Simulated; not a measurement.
# Geometry relaxation, with input and output: GeH$_{3}$

- system: GeH$_{3}$, multiplicity 2
- method: B3LYP/def2-SVP, UKS

Figures and captions count atoms from 1; the log counts them from 0 in places.

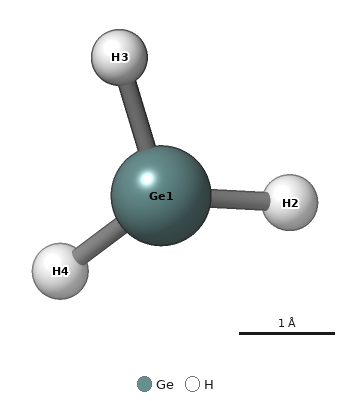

Fig. 1: The starting structure (ball-and-stick view, seen at a tilt; atoms are numbered from 1 in the order of the input). Sticks mark near contacts.

### Summary

- outcome: converged
- total energy: −2078.533282 hartree
- basis functions: 47
- largest force: 0.000 eV/Å
- ⟨S²⟩: 0.751
- SCF solution under orbital rotations: stable
- dipole moment: 0.04 D
- hardware: 1 thread of Intel Xeon (Granite Rapids), 32 GiB of memory available, shared host
- wall time: 3.9 s
- peak memory: 0.13 GiB

### The input
```yaml
crystal:
  periodic: [false, false, false]
  atoms:
    - {symbol: Ge, position_ang: [-0.244200, 0.461100, -0.277700]}
    - {symbol: H, position_ang: [-1.482100, -0.028100, -1.035900]}
    - {symbol: H, position_ang: [0.783700, 1.059700, -1.242900]}
    - {symbol: H, position_ang: [-0.633000, 1.476400, 0.801400]}
basis:
  gaussian:
    orbitals: def2-SVP
magnetization:
  spin_polarized: true
  initial_magnetization: 1
hamiltonian:
  xc: {name: B3LYP}
relax: {}
```

Command:
```bash
dft run job.yaml --threads 1 --pin off --max-ram 3480MiB --events-out events.jsonl --progress --plain --runs-dir runs
```

### Output
```
The last accepted step is kept in runs//last_step.txt (removed where the run ends without a failure and the disk answers)
Functional definition: B3LYP
  name "B3LYP"
  parameter a0 = 0.2
  parameter ax = 0.72
  parameter ac = 0.81
  exchange = (1 - a0 - ax)*slater_x + ax*b88_x + a0*exact_x
  correlation = (1 - ac)*vwn_rpa_c + ac*lyp_c
512 factors; integrals over basis functions are off by at most 8.3e-5 eV
mean field evaluation 1: about -56559.3868 eV, gradient 1.1e1 eV
mean field evaluation 2: about -56559.6047 eV, gradient 9.3e0 eV
mean field evaluation 4: about -56559.7640 eV, gradient 1.5e-1 eV
mean field evaluation 8: about -56559.7659 eV, gradient 5.2e-3 eV
mean field -56559.76585243 eV, -2078.5330574906 hartree, gradient 3.8e-5 eV, S^2 0.751048; 0 other end points of the search recorded, 0 dependent functions left out
the calculation of the forces begins
reference -56559.76604300 eV, -2078.5330644939 hartree; 18, 17 occupied and 29, 30 virtual orbitals, 512 factors
relax step   1: F+E_penalty+E_count = -56559.76585243 eV  Δ(F+E_penalty+E_count) = +0.000e0 eV  max|allowed force component| = 2.038e-1 eV/Å  Δτ_max = 0.0000 Å  (22 SCF iters, accepted)
these checks for a lower state are left out or cut short: starts, cluster_reference, orbital_swaps, neighbouring_geometries, increment
512 factors; integrals over basis functions are off by at most 8.7e-5 eV
mean field evaluation 16: about -56559.7714 eV, gradient 1.7e-5 eV
mean field -56559.77138814 eV, -2078.5332609243 hartree, gradient 2.0e-5 eV, S^2 0.751038; 0 other end points of the search recorded, 0 dependent functions left out
the calculation of the forces begins
reference -56559.77157894 eV, -2078.5332679358 hartree; 18, 17 occupied and 29, 30 virtual orbitals, 512 factors
relax step   2: F+E_penalty+E_count = -56559.77138814 eV  Δ(F+E_penalty+E_count) = -5.536e-3 eV  max|allowed force component| = 6.043e-2 eV/Å  Δτ_max = 0.0133 Å  (25 SCF iters, accepted)
these checks for a lower state are left out or cut short: starts, cluster_reference, orbital_swaps, neighbouring_geometries, increment
512 factors; integrals over basis functions are off by at most 8.9e-5 eV
mean field -56559.77101389 eV, -2078.5332471709 hartree, gradient 2.7e-5 eV, S^2 0.750997; 0 other end points of the search recorded, 0 dependent functions left out
the calculation of the forces begins
reference -56559.77120455 eV, -2078.5332541774 hartree; 18, 17 occupied and 29, 30 virtual orbitals, 512 factors
relax step   3: F+E_penalty+E_count = -56559.77101389 eV  Δ(F+E_penalty+E_count) = +3.743e-4 eV  max|allowed force component| = 7.370e-2 eV/Å  Δτ_max = 0.0188 Å  (24 SCF iters, rejected (line search))
these checks for a lower state are left out or cut short: starts, cluster_reference, orbital_swaps, neighbouring_geometries, increment
512 factors; integrals over basis functions are off by at most 8.8e-5 eV
mean field -56559.77175968 eV, -2078.5332745778 hartree, gradient 5.1e-6 eV, S^2 0.751021; 0 other end points of the search recorded, 0 dependent functions left out
the calculation of the forces begins
reference -56559.77195044 eV, -2078.5332815883 hartree; 18, 17 occupied and 29, 30 virtual orbitals, 512 factors
relax step   4: F+E_penalty+E_count = -56559.77175968 eV  Δ(F+E_penalty+E_count) = -3.715e-4 eV  max|allowed force component| = 3.498e-4 eV/Å  Δτ_max = 0.0068 Å  (23 SCF iters, accepted)
512 factors; integrals over basis functions are off by at most 8.8e-5 eV
mean field evaluation 32: about -56559.6078 eV, gradient 9.3e0 eV
```

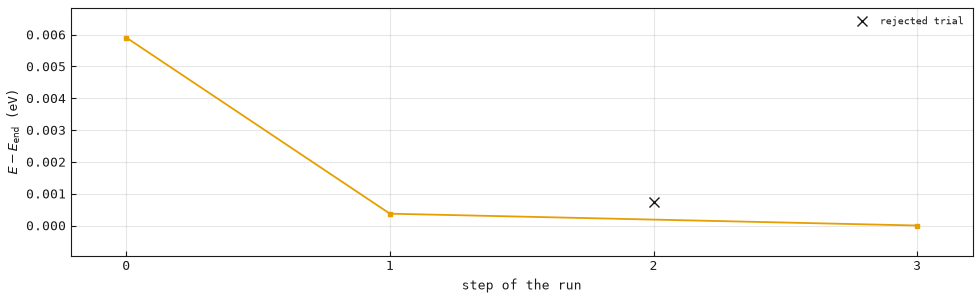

Fig. 2: Progress of the relaxation, step by step (the first geometry is step 0 here and step 1 in the log). The largest moves after the best rigid fit, 0.014 Å, are those of H2, H3 and H4. Largest moves by element: H 0.014 Å, Ge 0.007 Å. Among the contacts that change: Ge1–H2 1.532 → 1.548 Å. Over 3 geometry steps the energy falls by 0.006 eV. The largest force component goes from 0.2 to 0.00035 eV/Å. The line search rejected the trial step at point 2 (counted from 0) and went back. (Atoms are counted from 1 in the order of the input.)

```
mean field -56559.77175968 eV, -2078.5332745778 hartree, gradient 5.1e-6 eV, S^2 0.751021; 1 other end points of the search recorded, 0 dependent functions left out
the calculation of the forces begins
reference -56559.77195044 eV, -2078.5332815883 hartree; 18, 17 occupied and 29, 30 virtual orbitals, 512 factors
Total energy: -56559.77195044 eV, -2078.5332815883 hartree
Atom 0 at    -0.241372     0.455791    -0.274677 Å, force     0.000182    -0.000350     0.000198 eV/Å
Atom 1 at    -1.492797    -0.034443    -1.042002 Å, force    -0.000091     0.000092    -0.000079 eV/Å
Atom 2 at     0.794307     1.063568    -1.250974 Å, force    -0.000023     0.000124    -0.000090 eV/Å
Atom 3 at    -0.635738     1.484184     0.812552 Å, force    -0.000068     0.000134    -0.000029 eV/Å
Dipole moment:     0.003671    -0.006900     0.003951 e Å
```

### Trajectory as extended XYZ (Å, eV, eV/Å), 4 frames, from step=1 to step=4
```
4
Properties=species:S:1:pos:R:3:forces:R:3 step=1 energy=-56559.76585
Ge   -0.2442    0.4611   -0.2777    0.0914  -0.1724   0.0981
H    -1.4821   -0.0281   -1.0359   -0.2038  -0.0869  -0.1234
H     0.7837    1.0597   -1.2429    0.1746   0.0947  -0.1583
H    -0.6330    1.4764    0.8014   -0.0623   0.1646   0.1836
4
Properties=species:S:1:pos:R:3:forces:R:3 step=2 energy=-56559.77139
Ge   -0.2442    0.4612   -0.2777    0.0321  -0.0604   0.0345
H    -1.4916   -0.0360   -1.0408   -0.0367  -0.0015  -0.0251
H     0.7950    1.0617   -1.2498    0.0200   0.0257  -0.0303
H    -0.6347    1.4822    0.8132   -0.0155   0.0362   0.0209
4
Properties=species:S:1:pos:R:3:forces:R:3 step=3 energy=-56559.77101 accepted=F
Ge   -0.2363    0.4463   -0.2692   -0.0392   0.0737  -0.0422
H    -1.4918   -0.0290   -1.0424    0.0125  -0.0250   0.0138
H     0.7894    1.0661   -1.2508    0.0138  -0.0244   0.0136
H    -0.6369    1.4857    0.8074    0.0129  -0.0242   0.0148
4
Properties=species:S:1:pos:R:3:forces:R:3 step=4 energy=-56559.77176
Ge   -0.2414    0.4558   -0.2747    0.0002  -0.0003   0.0002
H    -1.4928   -0.0344   -1.0420   -0.0001   0.0001  -0.0001
H     0.7943    1.0636   -1.2510    0.0000   0.0001  -0.0001
H    -0.6357    1.4842    0.8126   -0.0001   0.0001   0.0000
```

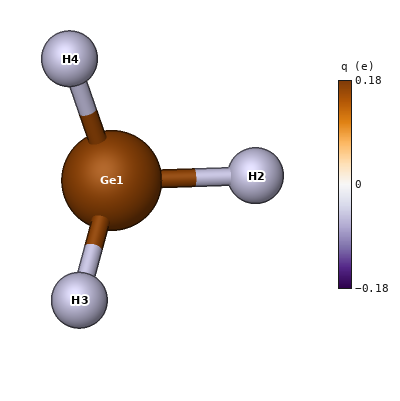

Fig. 3: Mulliken charges, as the colour of each atom (ball-and-stick view, seen at a tilt; atoms are numbered from 1 in the order of the input). By element: Ge +0.17 and H −0.06 e.
